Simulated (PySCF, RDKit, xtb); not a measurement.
# Which structure has the formula C2H2NSi+?, part 3 of 4

Task: start from the formula C2H2NSi+ (charge +1), draw up candidate structures, narrow them down in stages, and characterise the one that lies lowest at 298.15 K.

xtb, the unnamed code and PySCF; isolated molecules.

### 6 Refinement at PBE0-D3(BJ)/pcseg-1

4 candidates are relaxed at PBE0-D3(BJ)/pcseg-1 (chosen among the lowest in one piece). The first, c167a:

job.py reads:

```python
from pyscf import gto, dft
from pyscf.geomopt.geometric_solver import kernel as optimise

mol = gto.M(
    atom=[
    ('C', (-3.613769, 1.430801, -0.424094)),
    ('C', (-2.558997, 2.041485, -0.046370)),
    ('N', (-1.546221, 2.629053, 0.316094)),
    ('Si', (-0.179111, 3.414784, 0.797953)),
    ('H', (-4.243270, 0.887567, 0.263844)),
    ('H', (-3.938701, 1.420054, -1.453267)),
],
    spin=0,
    charge=1,
    basis='pcseg-1',
    verbose=3,
    max_memory=3720,
)

mf = dft.RKS(mol, xc='pbe0')
mf = mf.density_fit(auxbasis='def2-universal-jkfit')
mf.max_cycle = 100
mf.disp = 'd3bj'
mf.conv_tol = 1e-09
mf.grids.level = 3
converged, mol_eq = optimise(mf, maxsteps=120, convergence_set='GAU')
print('converged:', converged)
print(mol_eq.tostring())

mf.reset(mol_eq)
mol = mol_eq
mf.kernel()
if not mf.converged:
    mf = mf.newton().run(mf.mo_coeff, mf.mo_occ)
e_final = mf.e_tot
print('E(%s) = %.9f' % ('PBE0', e_final))
```

Started as:

```bash
$ OMP_NUM_THREADS=2 python job.py
```

Standard output:

```text
#|     Arguments passed to driver run_optimizer():      |#
convergence_set           GAU
maxiter                   120
----------------------------------------------------------
Custom engine selected.
Bonds will be generated from interatomic distances less than 1.20 times sum of covalent radii
18 internal coordinates being used (instead of 18 Cartesians)
Internal coordinate system (atoms numbered from 1):
Distance 1-2
Distance 1-5
Distance 1-6
Distance 2-3
Distance 3-4
Angle 2-1-6
Angle 5-1-6
LinearAngleX 1-2-3
LinearAngleY 1-2-3
LinearAngleX 2-3-4
LinearAngleY 2-3-4
Out-of-Plane 1-2-5-6
Translation-X 1-6
Translation-Y 1-6
Translation-Z 1-6
Rotation-A 1-6
Rotation-B 1-6
Rotation-C 1-6
> ===== Optimization Info: ====
> Job type: Energy minimization
> Maximum number of optimization cycles: 120
> Initial / maximum trust radius (Angstrom): 0.100 / 0.300
> Convergence Criteria:
> Will converge when all 5 criteria are reached:
>  |Delta-E| < 1.00e-06
>  RMS-Grad  < 3.00e-04
>  Max-Grad  < 4.50e-04
>  RMS-Disp  < 1.20e-03
>  Max-Disp  < 1.80e-03
> === End Optimization Info ===

Geometry optimization cycle 1
Cartesian coordinates (Angstrom)
 Atom        New coordinates             dX        dY        dZ
   C  -3.613769   1.430801  -0.424094    0.000000  0.000000  0.000000
   C  -2.558997   2.041485  -0.046370    0.000000  0.000000  0.000000
   N  -1.546221   2.629053   0.316094    0.000000  0.000000  0.000000
  Si  -0.179111   3.414784   0.797953    0.000000  0.000000  0.000000
   H  -4.243270   0.887567   0.263844    0.000000  0.000000  0.000000
   H  -3.938701   1.420054  -1.453267    0.000000  0.000000  0.000000

WARN: Mole.unit (angstrom) is changed to Bohr

converged SCF energy = -420.997023574294
--------------- DFRKS_Scanner gradients ---------------
         x                y                z
0 C     0.0149110953     0.0087053965     0.0053112290
1 C    -0.0117758885    -0.0070063597    -0.0041544509
2 N    -0.0088482142    -0.0049132996    -0.0030431983
3 Si     0.0031594248     0.0017444170     0.0010500459
4 H     0.0031399612     0.0039243231    -0.0097395958
5 H    -0.0005750131    -0.0024482841     0.0105801519
----------------------------------------------
cycle 1: E = -420.997023574  dE = -420.997  norm(grad) = 0.0299259
Step    0 : Gradient = 1.222e-02/1.806e-02 (rms/max) Energy = -420.9970235743
Hessian Eigenvalues: 4.50000e-02 5.00000e-02 5.00000e-02 ... 4.28311e-01 7.43274e-01 9.29033e-01

Geometry optimization cycle 2
Cartesian coordinates (Angstrom)
 Atom        New coordinates             dX        dY        dZ
   C  -3.623702   1.426779  -0.438640   -0.009933 -0.004022 -0.014546
   C  -2.557514   2.042971  -0.050917    0.001483  0.001486 -0.004547
   N  -1.542464   2.630367   0.318541    0.003757  0.001314  0.002447
  Si  -0.181325   3.412100   0.807895   -0.002214 -0.002684  0.009942
   H  -4.227139   0.891315   0.300061    0.016131  0.003748  0.036217
   H  -3.948646   1.419819  -1.483045   -0.009945 -0.000235 -0.029778
converged SCF energy = -420.997904963555
--------------- DFRKS_Scanner gradients ---------------
         x                y                z
0 C     0.0039346559     0.0027110665    -0.0008249919
1 C    -0.0017201110    -0.0016209892     0.0018799924
2 N     0.0000153591     0.0002672738    -0.0003484667
3 Si     0.0002193660     0.0000670594     0.0000337314
4 H    -0.0003008623    -0.0001798038    -0.0000225301
5 H    -0.0021383728    -0.0012364741    -0.0007130334
----------------------------------------------
cycle 2: E = -420.997904964  dE = -0.000881389  norm(grad) = 0.00629388
Step    1 : Displace = 2.257e-02/3.983e-02 (rms/max) Trust = 1.000e-01 (=) Grad = 2.569e-03/4.849e-03 (rms/max) E (change) = -420.9979049636 (-8.814e-04) Quality = 1.008
Hessian Eigenvalues: 4.50011e-02 4.99997e-02 5.00000e-02 ... 4.27990e-01 7.19987e-01 9.32109e-01

Geometry optimization cycle 3
Cartesian coordinates (Angstrom)
 Atom        New coordinates             dX        dY        dZ
   C  -3.627065   1.423590  -0.431679   -0.003363 -0.003189  0.006961
   C  -2.557681   2.043016  -0.051222   -0.000167  0.000045 -0.000305
   N  -1.541861   2.630751   0.315968    0.000603  0.000384 -0.002573
  Si  -0.181108   3.413441   0.802856    0.000217  0.001342 -0.005039
   H  -4.238954   0.883928   0.297914   -0.011815 -0.007387 -0.002146
   H  -3.934819   1.428073  -1.480264    0.013827  0.008254  0.002781
converged SCF energy = -420.997975504246
--------------- DFRKS_Scanner gradients ---------------
         x                y                z
0 C     0.0011590215     0.0009260238    -0.0006450629
1 C     0.0003827353     0.0001398940     0.0000562416
2 N     0.0006835179     0.0004802423     0.0004759177
3 Si    -0.0002309849    -0.0001796727    -0.0001113170
4 H    -0.0010943629    -0.0007756798     0.0002672293
5 H    -0.0008901107    -0.0005829463    -0.0000386412
----------------------------------------------
cycle 3: E = -420.997975504  dE = -7.05407e-05  norm(grad) = 0.00261015
Step    2 : Displace = 9.748e-03/1.650e-02 (rms/max) Trust = 1.414e-01 (+) Grad = 1.066e-03/1.618e-03 (rms/max) E (change) = -420.9979755042 (-7.054e-05) Quality = 1.174
Hessian Eigenvalues: 4.50148e-02 4.99896e-02 5.00000e-02 ... 4.30918e-01 7.60904e-01 9.33250e-01

Geometry optimization cycle 4
Cartesian coordinates (Angstrom)
 Atom        New coordinates             dX        dY        dZ
   C  -3.629168   1.421513  -0.430444   -0.002104 -0.002077  0.001235
   C  -2.559783   2.041102  -0.050869   -0.002101 -0.001914  0.000353
   N  -1.543876   2.628999   0.314660   -0.002015 -0.001752 -0.001308
  Si  -0.183253   3.413245   0.800276   -0.002144 -0.000196 -0.002580
   H  -4.238370   0.884177   0.300532    0.000585  0.000249  0.002618
   H  -3.927972   1.433020  -1.481000    0.006847  0.004947 -0.000736
converged SCF energy = -420.997992687069
--------------- DFRKS_Scanner gradients ---------------
         x                y                z
0 C    -0.0000790310    -0.0000466495    -0.0001488043
1 C     0.0001662804     0.0001030737    -0.0003112396
2 N     0.0001164309     0.0001141709     0.0002963643
3 Si    -0.0001139264    -0.0000959278    -0.0000633447
4 H    -0.0000784235    -0.0000565273     0.0001058871
5 H    -0.0000017612    -0.0000104169     0.0001252317
----------------------------------------------
cycle 4: E = -420.997992687  dE = -1.71828e-05  norm(grad) = 0.000585386
Step    3 : Displace = 4.424e-03/8.757e-03 (rms/max) Trust = 2.000e-01 (+) Grad = 2.390e-04/3.676e-04 (rms/max) E (change) = -420.9979926871 (-1.718e-05) Quality = 1.051
Hessian Eigenvalues: 4.50806e-02 4.99426e-02 5.00000e-02 ... 4.28047e-01 7.51194e-01 9.30550e-01

Geometry optimization cycle 5
Cartesian coordinates (Angstrom)
 Atom        New coordinates             dX        dY        dZ
   C  -3.629645   1.421528  -0.429732   -0.000477  0.000015  0.000712
   C  -2.560374   2.040662  -0.049453   -0.000591 -0.000440  0.001416
   N  -1.544067   2.628665   0.314607   -0.000191 -0.000333 -0.000053
  Si  -0.183093   3.413644   0.798767    0.000159  0.000399 -0.001509
   H  -4.239468   0.883321   0.299688   -0.001099 -0.000856 -0.000844
   H  -3.926450   1.433690  -1.481012    0.001522  0.000670 -0.000011
converged SCF energy = -420.997993539529
--------------- DFRKS_Scanner gradients ---------------
         x                y                z
0 C    -0.0000645797    -0.0000044402     0.0000528949
1 C     0.0000461582     0.0000295756    -0.0002100428
2 N    -0.0000289335     0.0000085813     0.0001508830
3 Si     0.0000069986    -0.0000180832    -0.0000208369
4 H     0.0000259399    -0.0000009970     0.0000022678
5 H     0.0000240393    -0.0000072079     0.0000286510
----------------------------------------------
cycle 5: E = -420.99799354  dE = -8.5246e-07  norm(grad) = 0.000284126
Step    4 : Displace = 1.362e-03/1.860e-03 (rms/max) Trust = 2.828e-01 (+) Grad = 1.160e-04/2.171e-04 (rms/max) E (change) = -420.9979935395 (-8.525e-07) Quality = 1.375
Hessian Eigenvalues: 4.75013e-02 4.99993e-02 5.00000e-02 ... 4.39973e-01 7.68464e-01 9.32167e-01

Geometry optimization cycle 6
Cartesian coordinates (Angstrom)
 Atom        New coordinates             dX        dY        dZ
   C  -3.629576   1.420635  -0.429276    0.000070 -0.000893  0.000456
   C  -2.560554   2.039571  -0.048101   -0.000180 -0.001090  0.001352
   N  -1.544059   2.628149   0.314389    0.000008 -0.000516 -0.000217
  Si  -0.183343   3.414540   0.797291   -0.000250  0.000896 -0.001476
   H  -4.241142   0.882941   0.298933   -0.001673 -0.000380 -0.000755
   H  -3.925630   1.434735  -1.480857    0.000821  0.001045  0.000155
converged SCF energy = -420.997993800458
--------------- DFRKS_Scanner gradients ---------------
         x                y                z
0 C     0.0000482579    -0.0000560394     0.0000651508
1 C     0.0000056267    -0.0000203908    -0.0000323509
2 N    -0.0001047471    -0.0000188432     0.0000184451
3 Si     0.0000509921     0.0000194554    -0.0000026325
4 H     0.0000169832     0.0000506274    -0.0000289059
5 H    -0.0000076323     0.0000324021    -0.0000160165
----------------------------------------------
cycle 6: E = -420.9979938  dE = -2.60929e-07  norm(grad) = 0.00017582
Step    5 : Displace = 1.423e-03/1.747e-03 (rms/max) Trust = 3.000e-01 (+) Grad = 7.178e-05/1.080e-04 (rms/max) E (change) = -420.9979938005 (-2.609e-07) Quality = 0.781
Hessian Eigenvalues: 4.63375e-02 5.00000e-02 5.00000e-02 ... 4.43569e-01 7.72028e-01 9.36197e-01

Geometry optimization cycle 7
Cartesian coordinates (Angstrom)
 Atom        New coordinates             dX        dY        dZ
   C  -3.629991   1.421013  -0.429200   -0.000416  0.000378  0.000076
   C  -2.560829   2.039781  -0.048034   -0.000276  0.000210  0.000067
   N  -1.544095   2.628148   0.314187   -0.000035 -0.000001 -0.000202
  Si  -0.183354   3.414352   0.797146   -0.000010 -0.000188 -0.000145
   H  -4.241078   0.882504   0.298913    0.000064 -0.000436 -0.000020
   H  -3.925623   1.434265  -1.480892    0.000007 -0.000470 -0.000036
converged SCF energy = -420.997993867814
--------------- DFRKS_Scanner gradients ---------------
         x                y                z
0 C    -0.0000060856     0.0000244580     0.0000057317
1 C     0.0000107867    -0.0000081121     0.0000079604
2 N    -0.0000327060    -0.0000053051     0.0000160850
3 Si     0.0000212844     0.0000047536    -0.0000097764
4 H     0.0000093399    -0.0000040106    -0.0000062283
5 H     0.0000069621    -0.0000045910    -0.0000101422
----------------------------------------------
cycle 7: E = -420.997993868  dE = -6.73564e-08  norm(grad) = 5.61773e-05
Step    6 : Displace = 3.624e-04/5.811e-04 (rms/max) Trust = 3.000e-01 (=) Grad = 2.293e-05/3.683e-05 (rms/max) E (change) = -420.9979938678 (-6.736e-08) Quality = 0.856
Hessian Eigenvalues: 4.63375e-02 5.00000e-02 5.00000e-02 ... 4.43569e-01 7.72028e-01 9.36197e-01
Converged! =D

converged: True
C          -3.62999141        1.42101349       -0.42919993
C          -2.56082949        2.03978125       -0.04803433
N          -1.54409462        2.62814794        0.31418725
Si         -0.18335350        3.41435178        0.79714581
H          -4.24107751        0.88250428        0.29891322
H          -3.92562321        1.43426493       -1.48089240
converged SCF energy = -420.997993867911
E(PBE0) = -420.997993868
```

Run time: 14 s. Hardware: 2 threads of AMD EPYC 9R45 (Zen 5), shared host; peak memory 0.73 GiB.

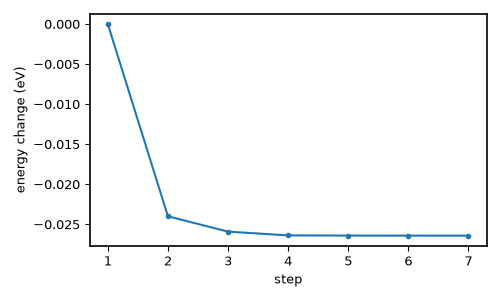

Energy along the run, all evaluated steps.

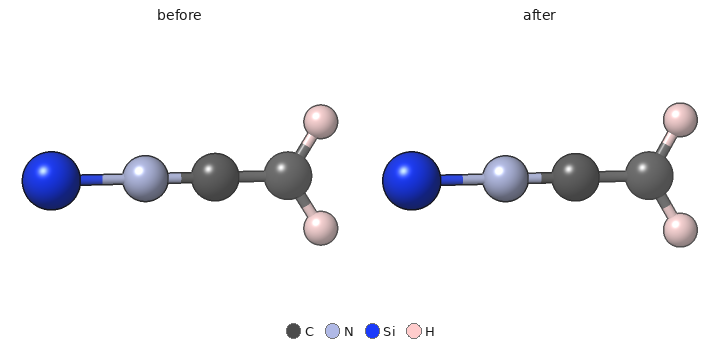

Before and after, at one scale.

After the run. Bond lengths: C1–C2 1.293 Å, C2–N3 1.229 Å, N3–Si4 1.644 Å, C1–H5 1.093 Å, C1–H6 1.093 Å. Angles: C1–C2–N3 180.0°, C2–N3–Si4 179.9°, C2–C1–H5 120.1°, C2–C1–H6 120.1°, H5–C1–H6 119.7°.

### 7 The relaxed candidates

| label | spin | r2SCAN-D4/def2-SVP (kcal/mol) | PBE0-D3(BJ)/pcseg-1, relaxed (kcal/mol) | time | note |
| --- | --- | --- | --- | --- | --- |
| c167a | singlet | 0.0 | 0.0 | 14 s |  |
| c293a | singlet | 15.5 | 13.6 | 12 s |  |
| c299 | singlet | 15.9 | 13.6 | 27 s | same minimum as c293a |
| c869a | singlet | 16.4 | 15.4 | 11 s |  |

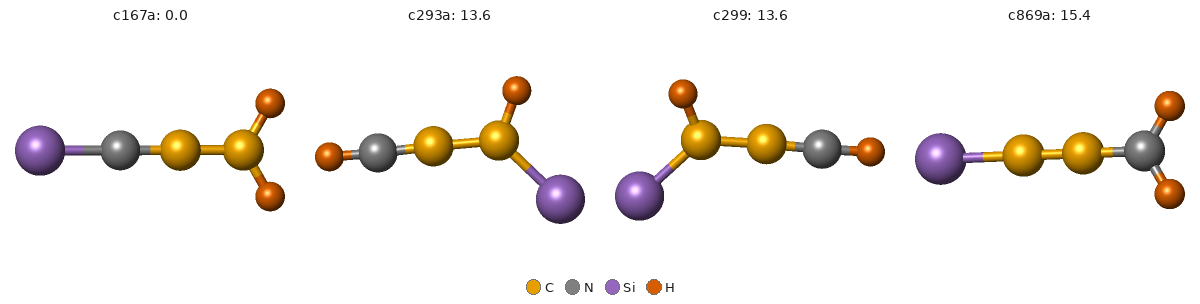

The relaxed structures, with energies at PBE0-D3(BJ)/pcseg-1 in kcal/mol.

### 8 Vibrations and thermal terms

The lowest few go on as finalists. In this search the thermal terms come from GFN2-xTB at its own nearest minimum. The first, c167a:

start.xyz reads:

```xyz
6
c167a
C     -3.629991     1.421013    -0.429200
C     -2.560829     2.039781    -0.048034
N     -1.544095     2.628148     0.314187
Si    -0.183354     3.414352     0.797146
H     -4.241078     0.882504     0.298913
H     -3.925623     1.434265    -1.480892
```

Started as:

```bash
$ xtb start.xyz --gfn 2 --ohess tight --chrg 1
```

Standard output, shortened:

```text
[...]
         ::                     SUMMARY                     ::
         :::::::::::::::::::::::::::::::::::::::::::::::::::::
         :: total energy              -9.457229336157 Eh    ::
         :: gradient norm              0.000033713498 Eh/a0 ::
         :: HOMO-LUMO gap              2.127396078840 eV    ::
         ::.................................................::
         :: SCC energy                -9.649281091122 Eh    ::
         :: -> isotropic ES            0.102223751555 Eh    ::
         :: -> anisotropic ES         -0.013756975357 Eh    ::
         :: -> anisotropic XC          0.006094364373 Eh    ::
         :: -> dispersion             -0.002745320002 Eh    ::
         :: repulsion energy           0.192051754965 Eh    ::
         :: add. restraining           0.000000000000 Eh    ::
         :: total charge               1.000000000000 e     ::
         :::::::::::::::::::::::::::::::::::::::::::::::::::::
[...]
          | TOTAL ENERGY               -9.457229336144 Eh   |
          | TOTAL ENTHALPY             -9.418706234153 Eh   |
          | TOTAL FREE ENERGY          -9.451510969133 Eh   |
          | GRADIENT NORM               0.000032628737 Eh/α |
[...]
```

### 9 Thermal terms of the finalists

As xtb prints them, at 298.15 K, with its own treatment of low modes:

| label | SMILES | spin | lowest mode (cm⁻¹) | zero-point (kcal/mol) | G − E (kcal/mol) |
| --- | --- | --- | --- | --- | --- |
| c167a | C=C=[N+]=[Si] | singlet | 111 | 20.3 | 3.6 |
| c293a | [NH+]#CC=[Si] | singlet | 350i | 20.1 | 2.9 |
| c869a | [NH2+]=C=C=[Si] | singlet | 135 | 21.3 | 4.7 |

c293a keeps an imaginary mode, so the thermal terms were not taken at a true minimum.

### 10 Energies at the top level

Each finalist gets a single point at CCSD(T)/def2-SVP + MP2/def2-TZVPP - MP2/def2-SVP.

c167a, CCSD(T)/def2-SVP:

Changes to start.xyz since step 8:

```diff
@@ -1,3 +1,3 @@
 6
-c167a
+
 C     -3.629991     1.421013    -0.429200
```

job.py reads:

```python
from pyscf import gto, cc

mol = gto.M(
    atom='start.xyz',
    verbose=3,
    max_memory=3720,
    basis='def2-svp',
    charge=1,
)

hf = mol.RHF()
hf.max_cycle = 100
hf.conv_tol = 1e-09
hf.kernel()
if not hf.converged:
    hf = hf.newton().run(hf.mo_coeff, hf.mo_occ)

mycc = cc.CCSD(hf, frozen=8)
mycc.kernel()
e_t = mycc.ccsd_t()
e_tot = mycc.e_tot + e_t
print('E = %.10f Eh' % e_tot)
```

Started as:

```bash
$ OMP_NUM_THREADS=2 python job.py
```

Standard output:

```text
converged SCF energy = -419.780890796001
E(CCSD) = -420.2758670353005  E_corr = -0.4949762392995082
CCSD(T) correction = -0.0225584870367069
E = -420.2984255223 Eh
```

It took 2.7 s on 2 threads of AMD EPYC 9R45 (Zen 5), shared host; peak memory 0.24 GiB.

### 11 c167a at MP2/def2-TZVPP

calc.py reads:

```python
# C=C=[N+]=[Si]
from pyscf import gto, mp

mol = gto.M(
    atom=[
    ('C', (-3.629991, 1.421013, -0.429200)),
    ('C', (-2.560829, 2.039781, -0.048034)),
    ('N', (-1.544095, 2.628148, 0.314187)),
    ('Si', (-0.183354, 3.414352, 0.797146)),
    ('H', (-4.241078, 0.882504, 0.298913)),
    ('H', (-3.925623, 1.434265, -1.480892)),
],
    basis='def2-tzvpp',
    charge=1,
    spin=0,
    verbose=3,
    max_memory=3720,
)

mf = mol.RHF()
mf.max_cycle = 100
mf.conv_tol = 1e-09
mf.kernel()
if not mf.converged:
    mf = mf.newton().run(mf.mo_coeff, mf.mo_occ)

pt = mp.MP2(mf, frozen=8).run()
e_tot = pt.e_tot
print('Final energy', e_tot)
```

Started as:

```bash
$ OMP_NUM_THREADS=2 python calc.py
```

Standard output:

```text
converged SCF energy = -420.034048308358
E(RMP2) = -420.596386782184  E_corr = -0.562338473825821
E(SCS-RMP2) = -420.591524065556  E_corr = -0.557475757198595
Final energy -420.5963867821836
```

Run time: 5.1 s. Hardware: 2 threads of AMD EPYC 9R45 (Zen 5), shared host; peak memory 0.93 GiB.

### 12 c293a at CCSD(T)/def2-SVP

calc.py reads:

```python
from pyscf import gto, scf, cc

system = gto.M(
    atom=[
    ('C', (-2.945806, 2.263418, -0.088367)),
    ('C', (-1.875512, 1.423094, -0.034447)),
    ('N', (-3.877185, 2.948908, -0.140025)),
    ('Si', (-1.779237, -0.335680, -0.107453)),
    ('H', (-4.665198, 3.575818, -0.169960)),
    ('H', (-0.900561, 1.924430, 0.073791)),
],
    spin=0,
    max_memory=3720,
    verbose=3,
    charge=1,
    basis='def2-svp',
)

myscf = scf.RHF(system)
myscf.max_cycle = 100
myscf.conv_tol = 1e-09
myscf.kernel()
if not myscf.converged:
    myscf = myscf.newton().run(myscf.mo_coeff, myscf.mo_occ)

mycc = cc.CCSD(myscf, frozen=8)
mycc.kernel()
e_t = mycc.ccsd_t()
e_tot = mycc.e_tot + e_t
print(f'total energy: {e_tot:.8f} hartree')
```

Started as:

```bash
$ OMP_NUM_THREADS=2 python calc.py
```

Standard output:

```text
converged SCF energy = -419.7581174822
E(CCSD) = -420.2577105139218  E_corr = -0.4995930317222785
CCSD(T) correction = -0.0222414551613528
total energy: -420.27995197 hartree
```

It took 2.6 s on 2 threads of AMD EPYC 9R45 (Zen 5), shared host; peak memory 0.22 GiB.

### 13 Putting it together

Energies in kcal/mol from c167a; G adds the thermal terms to the CCSD(T)/def2-SVP + MP2/def2-TZVPP - MP2/def2-SVP energy. The columns left of the relaxed level are at the tight-binding geometries.

| label | SMILES | spin | GFN2-xTB | HF/STO-3G | r2SCAN-D4/def2-SVP | PBE0-D3(BJ)/pcseg-1 | HF/def2-SVP | MP2/def2-SVP | CCSD(T)/def2-SVP + MP2/def2-TZVPP - MP2/def2-SVP | G | share at equilibrium | T1 |
| --- | --- | --- | --- | --- | --- | --- | --- | --- | --- | --- | --- | --- |
| c167a | C=C=[N+]=[Si] | singlet | 0.0 | 0.0 | 0.0 | 0.0 | 0.0 | 0.0 | 0.0 | 0.0 | 100.0 % | 0.021 |
| c293a | [NH+]#CC=[Si] | singlet | 21.2 | 28.1 | 15.5 | 13.6 | 14.3 | 8.9 | 14.0 | 13.4 | < 0.1 % | 0.020 |
| c869a | [NH2+]=C=C=[Si] | singlet | 21.5 | 21.7 | 16.4 | 15.4 | 17.5 | 13.3 | 16.0 | 17.1 | < 0.1 % | 0.019 |

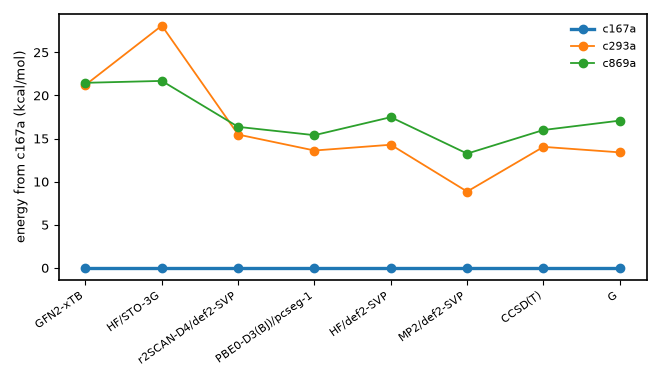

The finalists at each level, measured from c167a.

Lowest found: c167a, `C=C=[N+]=[Si]`, a singlet. Bond lengths: C1–C2 1.293 Å, C2–N3 1.229 Å, N3–Si4 1.644 Å, C1–H5 1.093 Å, C1–H6 1.093 Å. Angles: C1–C2–N3 180.0°, C2–N3–Si4 179.9°, C2–C1–H5 120.1°, C2–C1–H6 120.1°, H5–C1–H6 119.7°.

```xyz
6

C    -3.6300    1.4210   -0.4292
C    -2.5608    2.0398   -0.0480
N    -1.5441    2.6281    0.3142
Si   -0.1834    3.4144    0.7971
H    -4.2411    0.8825    0.2989
H    -3.9256    1.4343   -1.4809
```

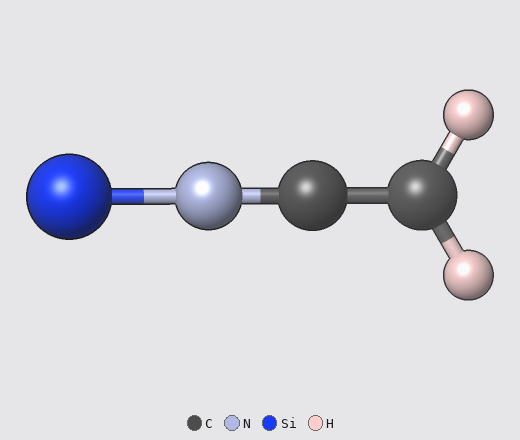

The lowest structure found, seen from a chosen angle (carbon dark grey, nitrogen light blue, silicon blue, hydrogen pink).

(Continued in part 4 of 4.)
